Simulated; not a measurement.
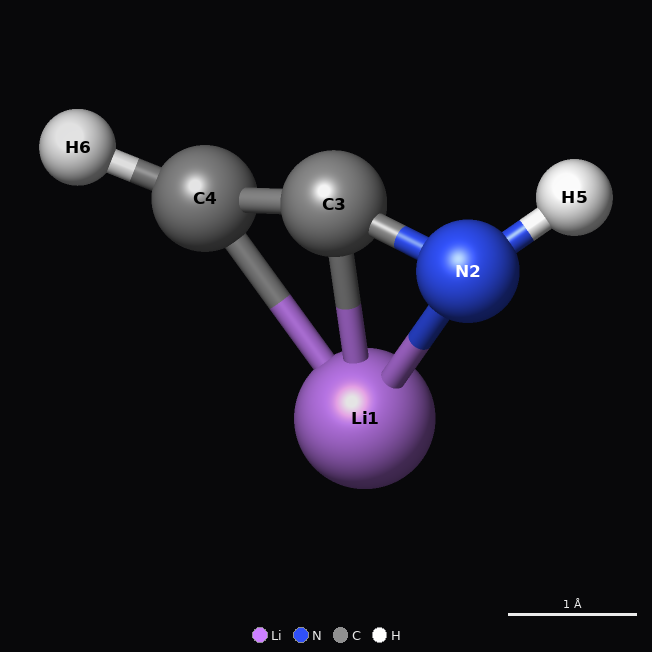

Atoms carry their numbers in the input. Computed geometry: PBE0-D4/def2-TZVP optimisation. No frequency run is at hand to confirm it as a minimum.

Give the bond lengths.

```
  bond  length (Å)
Li1–N2       1.993
Li1–C3       1.914
Li1–C4       2.130
 N2–C3       1.286
 N2–H5       1.014
 C3–C4       1.257
 C4–H6       1.072
```

The PBE0-D4/def2-TZVP run behind this (6 atoms in its input) needed 17 s (wall time) on 2 threads of Arm Neoverse V2. The host was shared, and the program was a development build.
